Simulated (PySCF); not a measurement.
**C3H3 (cyclopropenyl radical): levels of theory compared**

We compute a comparison of 6 runs (UB2PLYP/def2-SVPD, UB3LYP/def2-SVPD, UBHLYP/def2-SVPD, UM06-L/def2-SVPD, UPBE0/def2-SVPD, UCCSD(T)/def2-SVPD) of C3H3 (cyclopropenyl radical). Input form: a Python script.

Program for the calculation: PySCF 2.14.0.

1 further run of the same task is left out (set aside as unsound or not needed).

**1. The system as given**

C3H3 has 6 atoms, charge 0, and is taken as a doublet. SMILES: `[CH]1C=C1`. The coordinates come from a GFN2-xTB relaxation.

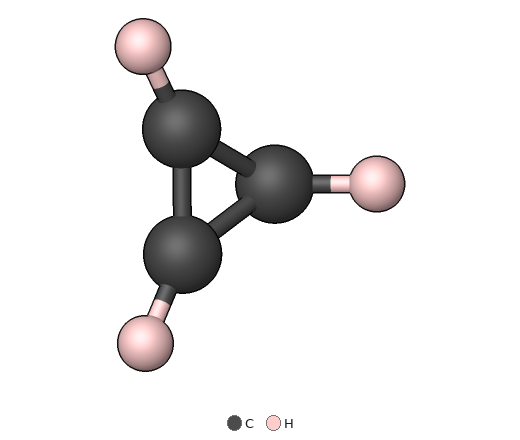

Viewed from a chosen angle; carbon dark grey, hydrogen pink.

**2. The energy at UB2PLYP/def2-SVPD (run 1)**

The input, run.py:

```python
from pyscf import gto, dft, mp

mol = gto.M(
    atom='''
C     -1.277625    -0.994128    -0.746952
C      1.095795     0.429497    -0.862452
C      0.303339    -0.253091     1.405559
H     -3.153764    -0.348106    -1.208121
H      2.456606     1.392785    -1.984175
H      0.575629    -0.226975     3.396140
''',
    verbose=3,
    unit='bohr',
    spin=1,
    basis='def2-svpd',
    charge=0,
    max_memory=1860,
)

myscf = dft.UKS(mol)
myscf.xc = '0.53*HF + 0.47*B88, 0.73*LYP'
myscf.grids.level = 5
myscf.conv_tol = 1e-10
myscf.kernel()
if not myscf.converged:
    myscf = myscf.newton().run(myscf.mo_coeff, myscf.mo_occ)

pt = mp.MP2(myscf, frozen=3).run()
e_final = myscf.e_tot + 0.27 * pt.e_corr
print('PT2 part  %.8f' % (0.27 * pt.e_corr))
print('E = %.10f Eh' % e_final)
```

Command:

```
$ OMP_NUM_THREADS=1 python run.py
```

The log of the run:

```text
converged SCF energy = -115.61437245196  <S^2> = 0.75557707  2S+1 = 2.0055693
E(UMP2) = -116.090620158446  E_corr = -0.476247706486103
E(SCS-UMP2) = -116.082342457924  E_corr = -0.467970005963402
PT2 part  -0.12858688
E = -115.7429593327 Eh
```

It took 24 s on 1 thread of Arm Neoverse V1, shared host; peak memory 0.42 GiB.

**3. The energy at UB3LYP/def2-SVPD (run 2)**

The input, run.py:

```python
from pyscf import gto, dft

system = gto.M(
    atom='''
C     -1.277625    -0.994128    -0.746952
C      1.095795     0.429497    -0.862452
C      0.303339    -0.253091     1.405559
H     -3.153764    -0.348106    -1.208121
H      2.456606     1.392785    -1.984175
H      0.575629    -0.226975     3.396140
''',
    spin=1,
    unit='bohr',
    max_memory=1860,
    verbose=4,
    basis='def2-svpd',
)

mf = dft.UKS(system, xc='b3lyp')
mf.grids.level = 5
mf.conv_tol = 1e-10
mf.kernel()
if not mf.converged:
    mf = mf.newton().run(mf.mo_coeff, mf.mo_occ)

energy = mf.e_tot
print('E = %.10f Eh' % energy)
```

Command:

```
$ OMP_NUM_THREADS=1 python run.py
```

The log of the run:

```text
PySCF version 2.14.0

[... 104 lines left out ...]
converged SCF energy = -115.874981897908  <S^2> = 0.75308417  2S+1 = 2.0030818
E = -115.8749818979 Eh
```

Run time: 23 s. Hardware: 1 thread of Arm Neoverse V1, shared host; peak memory 0.42 GiB.

Runs 3 to 5 aren't shown in full; the table further down has their settings and results.

**4. The energy at UCCSD(T)/def2-SVPD (run 6)**

The input, input.py:

```python
from pyscf import gto, scf, cc

molecule = gto.M(
    atom=[
    ('C', (-0.676090, -0.526070, -0.395270)),
    ('C', (0.579870, 0.227280, -0.456390)),
    ('C', (0.160520, -0.133930, 0.743790)),
    ('H', (-1.668900, -0.184210, -0.639310)),
    ('H', (1.299980, 0.737030, -1.049980)),
    ('H', (0.304610, -0.120110, 1.797160)),
],
    verbose=4,
    basis='def2-svpd',
    spin=1,
    max_memory=1860,
)

myscf = scf.UHF(molecule)
myscf.conv_tol = 1e-10
myscf.kernel()
if not myscf.converged:
    myscf = myscf.newton().run(myscf.mo_coeff, myscf.mo_occ)

mycc = cc.CCSD(myscf, frozen=3)
mycc.kernel()
e_t = mycc.ccsd_t()
e_tot = mycc.e_tot + e_t
print('E = %.10f Eh' % e_tot)
```

Command:

```
$ OMP_NUM_THREADS=1 python input.py
```

The log of the run:

```text
PySCF version 2.14.0

[... 122 lines left out ...]
converged SCF energy = -115.112522166509  <S^2> = 0.76153707  2S+1 = 2.011504
[... 12 lines left out ...]
Init t2, MP2 energy = -0.383645664891661
[... 17 lines left out ...]
UCCSD converged
[... 2 lines left out ...]
E = -115.5403785516 Eh
```

Wall time 85 s (1 thread of Arm Neoverse V1, shared host); peak memory 2 GiB.

**5. All runs side by side**

```csv
run,level,frozen core orbitals,integration grid,energy (Eh),dipole moment (D) of the reference,HOMO energy (eV),LUMO energy (eV),wall time
1,UB2PLYP/def2-SVPD,3,5,-115.742959,1.45,-6.00,0.93,24 s
2,UB3LYP/def2-SVPD,–,5,-115.874982,1.51,-4.65,-1.05,23 s
3,UBHLYP/def2-SVPD,–,5,-115.797310,1.47,-6.01,0.49,23 s
4,UM06-L/def2-SVPD,–,5,-115.859893,1.45,-3.74,-1.47,52 s
5,UPBE0/def2-SVPD,–,5,-115.731295,1.49,-4.93,-0.58,22 s
6,UCCSD(T)/def2-SVPD,3,–,-115.540379,1.35,-7.88,2.88,85 s
```

**6. Results**

```
                                                         quantity          value
                                              run 6: total energy  -115.54038 Eh
                      run 6: dipole moment (Hartree–Fock density)         1.35 D
run 6: HOMO energy (Hartree–Fock orbitals) (highest over α and β)       -7.88 eV
 run 6: LUMO energy (Hartree–Fock orbitals) (lowest over α and β)        2.88 eV
               run 6: correlation energy (3 core orbitals frozen)     -427.9 mEh
                                            run 6: (T) correction     -17.67 mEh
                         run 6: ⟨S²⟩ of the reference determinant          0.762
                                             run 6: T1 diagnostic          0.013
```

**Reading.** Over runs 1, 2, 3, 4, 5 the dipole moment (its size) runs from 1.45 D (UM06-L/def2-SVPD) to 1.51 D (UB3LYP/def2-SVPD). Totals of different functionals can't be ranked against each other. All runs together took 3.8 min, the longest 85 s.
